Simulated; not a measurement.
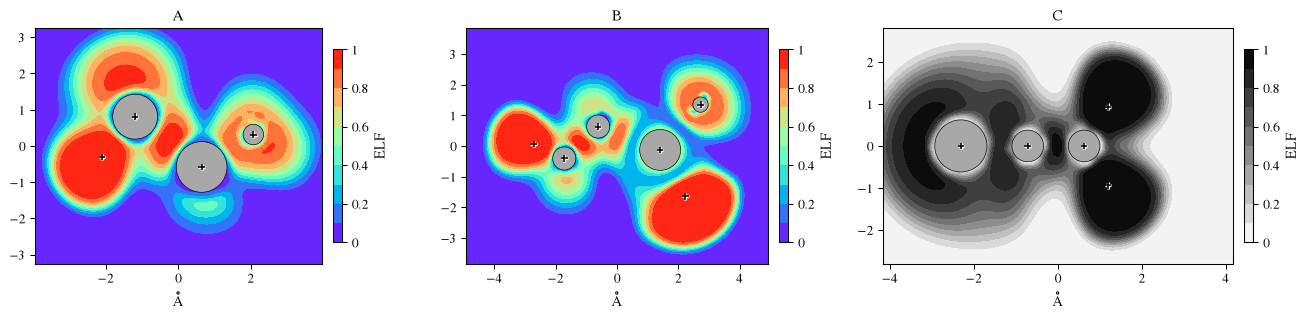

The ELF of 3 systems, each on a plane through atoms (crosses mark nuclei in the plane; grey discs cover the cores).

All numbers below come from an electronic-structure code, isolated molecule in a Gaussian basis; Kohn-Sham density functional theory, functional PBE0.

System 1: C$_{2}$H$_{6}$FIn (SMILES C[CH2][InH][F]), the plane of atoms C2, In4 and H5. Geometry: PBE0-D3(BJ)/def2-SVP; core potentials replace the inner electrons of In.

```
atom    x (Å)    y (Å)    z (Å)
   C   0.6699   0.7623  -1.4420
   C   0.3596   0.7156   0.0477
   F  -1.3469  -0.7274   2.6282
  In  -1.1351  -0.7172   0.6611
   H  -2.2097  -1.8645  -0.0435
   H   1.0503  -0.2004  -1.8184
   H   1.4384   1.5206  -1.6684
   H   1.2558   0.4783   0.6441
   H   0.0002   1.6898   0.4187
   H  -0.2166   1.0158  -2.0444
```

System 2: H$_{5}$OPSi (SMILES O[SiH2]P), the plane of atoms O1, Si3 and P2. Geometry: BLYP-D3(BJ)/def2-SVP.

```xyz
8

O     0.4546   -1.4557   -1.2291
P     1.3583    0.9167    0.8797
Si   -0.2074   -0.1112   -0.4559
H     1.9312    1.6737   -0.2030
H     0.8568   -2.1211   -0.6408
H    -1.3483   -0.4729    0.4591
H     0.4365    1.9645    1.2426
H    -0.7162    0.7538   -1.5639
```

System 3: C$_{2}$H$_{2}$P (SMILES C=C=[P]) (doublet), the molecular plane. Geometry: PBE0-D3(BJ)/def2-SVP.

```yaml
atoms:
  - { symbol: C, position_ang: [-2.9559, 2.1321, 0.9084] }
  - { symbol: C, position_ang: [-2.7865, 0.8107, 0.7345] }
  - { symbol: P, position_ang: [-2.5855, -0.7571, 0.5280] }
  - { symbol: H, position_ang: [-3.9499, 2.5585, 1.0846] }
  - { symbol: H, position_ang: [-2.1049, 2.8220, 0.8792] }
```

### Which map belongs to which system?

Panel A is system 2, H$_{5}$OPSi: the plane holds O, P, Si and H. Si–O (1.69 Å): the ELF peaks at about 0.85 between the atoms, as expected for a polar covalent bond. Panel B is system 1, C$_{2}$H$_{6}$FIn: the plane holds C, F, In and H. C–C (1.52 Å): the ELF peaks at about 0.95 between the atoms; a shared electron pair. Panel C is system 3, C$_{2}$H$_{2}$P: the plane holds C, P and H. C–C (1.34 Å): the ELF peaks at about 0.95 between the atoms (a short, multiple covalent bond).

Timing: 3 timed runs behind this (inputs of 5 to 10 atoms) took 5.7 to 8.1 s of wall time each, on 1 to 2 threads of Arm Neoverse V1 or Arm Neoverse V2. Launch command of the longest: `dft run input.yaml --threads 2 --pin off --max-ram 4350MiB --events-out events.jsonl --progress --plain --runs-dir runs`. The hosts were shared, and the program was a development build.
